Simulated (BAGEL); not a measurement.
**ROHF/aug-cc-pVTZ (density fitting with cc-pvqz-jkfit) run of SeF (Selenium monofluoride)**

What is the energy change on altering one bond length of SeF (Selenium monofluoride) at ROHF/aug-cc-pVTZ (density fitting with cc-pvqz-jkfit)? 

The calculation is run with BAGEL 1.2.2.

8 further runs of the same task are left out: 4 that didn't finish, 4 set aside as unsound or not needed.

### 1 The molecule

The species is SeF (2 atoms), meant as a doublet with charge 0. As SMILES, `F[Se]`. The shape is that of a PBE0-D4/def2-TZVP optimisation.

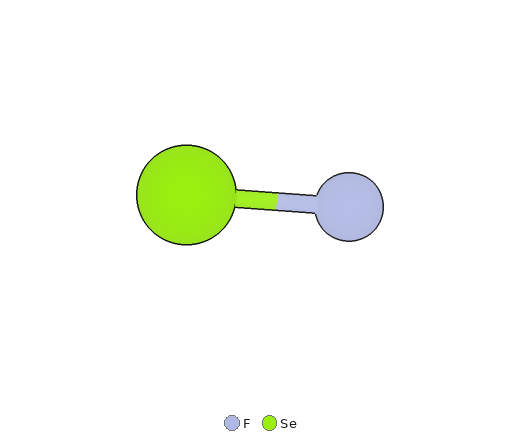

The structure, seen from a chosen angle (fluorine light blue, selenium green).

### 2 A single-point energy at ROHF/aug-cc-pVTZ (density fitting with cc-pvqz-jkfit)

calc.json

```json
{ "bagel": [

{
  "title": "molecule",
  "basis": "aug-cc-pvtz.json",
  "df_basis": "cc-pvqz-jkfit",
  "angstrom": true,
  "geometry": [
    { "atom": "F", "xyz": [       0.000000,       0.000000,       0.035070 ] },
    { "atom": "Se", "xyz": [       0.000000,       0.000000,       1.772540 ] }
  ]
},

{
  "title": "rohf",
  "nopen": 1
},

{
  "title": "print",
  "file": "orbitals.molden",
  "orbitals": true
}

]}
```

The basis set aug-cc-pVTZ is read from a file made from the Basis Set Exchange's data (not shown).

On the command line:

```
BAGEL_NUM_THREADS=1 BAGEL calc.json > calc.out
```

Log:

```text
* using 1 threads per process

  ===============================================================
  ===============================================================

  *** Geometry ***

  { "atom" : "F", "xyz" : [      0.000000,      0.000000,      0.066273 ] },
  { "atom" : "Se", "xyz" : [      0.000000,      0.000000,      3.349615 ] },

  Number of auxiliary basis functions:      324

  Since a DF basis is specified, we compute 2- and 3-index integrals:
    o Being stored without compression. Storage requirement is 0.029 GB

  Number of basis functions:      105
  Number of electrons      :       43

    * METHOD: MOLECULE                             0.16

  *** Open-shell HF ***

  === Nuclear Repulsion ===
    93.1977107317

      * DIIS with orbital gradients will be used.

  === ROHF iteration (aug-cc-pvtz.json) ===
      0      -2499.16206307          0.03404441           0.09
      1      -2499.21046104          0.03364881           0.10
      2      -2499.25712248          0.02281417           0.09
      3      -2499.32259982          0.00150626           0.10
      4      -2499.32298918          0.00036645           0.09
      5      -2499.32304583          0.00014965           0.10
      6      -2499.32305772          0.00005237           0.09
      7      -2499.32306054          0.00001070           0.09
      8      -2499.32306128          0.00000280           0.10
      9      -2499.32306131          0.00000086           0.09
     10      -2499.32306127          0.00000025           0.10
     11      -2499.32306127          0.00000009           0.09
     12      -2499.32306126          0.00000004           0.09
     13      -2499.32306126          0.00000001           0.09
     14      -2499.32306126          0.00000000           0.10
    * SCF iteration converged.

    * S^2 (ROHF) is 0.7500

    * Permanent dipole moment:
           (    0.000000,    -0.000000,    -0.690564) a.u.

    * METHOD: ROHF                                 1.62

    * METHOD: PRINT                                0.03

  ===============================================================
```

Run time: 1.9 s. Hardware: 1 thread of Arm Neoverse V1, shared host.

### 3 The distorted shape

input.json

```json
{ "bagel": [

{
  "title": "molecule",
  "basis": "aug-cc-pvtz.json",
  "df_basis": "cc-pvqz-jkfit",
  "angstrom": true,
  "geometry": [
    { "atom": "F", "xyz": [    0.000000,    0.000000,   -0.225560 ] },
    { "atom": "Se", "xyz": [    0.000000,    0.000000,    1.772540 ] }
  ]
},
{ "title": "rohf", "nopen": 1 },
{ "title": "print", "file": "orbitals.molden", "orbitals": true }

]}
```

The basis set aug-cc-pVTZ is read from a file made from the Basis Set Exchange's data (not shown).

On the command line:

```
BAGEL_NUM_THREADS=1 BAGEL input.json > input.out
```

Log:

```text
* using 1 threads per process

  ===============================================================
  ===============================================================

  *** Geometry ***

  { "atom" : "F", "xyz" : [      0.000000,      0.000000,     -0.426247 ] },
  { "atom" : "Se", "xyz" : [      0.000000,      0.000000,      3.349615 ] },

  Number of auxiliary basis functions:      324

  Since a DF basis is specified, we compute 2- and 3-index integrals:
    o Being stored without compression. Storage requirement is 0.029 GB

  Number of basis functions:      105
  Number of electrons      :       43

    * METHOD: MOLECULE                             0.16

  *** Open-shell HF ***

  === Nuclear Repulsion ===
    81.0411022797

      * DIIS with orbital gradients will be used.

  === ROHF iteration (aug-cc-pvtz.json) ===
      0      -2499.08802311          0.03758011           0.11
      1      -2499.07126824          0.04756795           0.12
      2      -2499.13436773          0.03385711           0.12
      3      -2499.29135258          0.00280378           0.12
      4      -2499.29268647          0.00060786           0.13
      5      -2499.29283664          0.00023558           0.12
      6      -2499.29286767          0.00009708           0.12
      7      -2499.29287299          0.00002818           0.12
      8      -2499.29287394          0.00000721           0.12
      9      -2499.29287393          0.00000284           0.12
     10      -2499.29287388          0.00000069           0.12
     11      -2499.29287384          0.00000025           0.12
     12      -2499.29287384          0.00000010           0.12
     13      -2499.29287383          0.00000006           0.12
     14      -2499.29287384          0.00000002           0.12
     15      -2499.29287384          0.00000001           0.12
    * SCF iteration converged.

    * S^2 (ROHF) is 0.7500

    * Permanent dipole moment:
           (   -0.000000,    -0.000000,    -1.281009) a.u.

    * METHOD: ROHF                                 2.16

    * METHOD: PRINT                                0.03

  ===============================================================
```

It took 2.5 s on 1 thread of Arm Neoverse V1, shared host.

### 4 Results

At ROHF/aug-cc-pVTZ (density fitting with cc-pvqz-jkfit):

| quantity | value |
| --- | --- |
| first shape: total energy | -2499.32306 Eh |
| first shape: dipole moment | 1.76 D |
| first shape: ⟨S²⟩ | 0.750 |
| distorted shape: total energy | -2499.29287 Eh |
| distorted shape: dipole moment | 3.26 D |
| distorted shape: ⟨S²⟩ | 0.750 |
| energy change with the F1–Se2 bond stretched from 1.737 to 1.998 Å | 0.821 eV |

**Reading.** With the F1–Se2 bond stretched from 1.737 to 1.998 Å the energy rises by 0.82 eV (79.3 kJ/mol). The first shape isn't relaxed at this level, so the change isn't measured from a minimum.
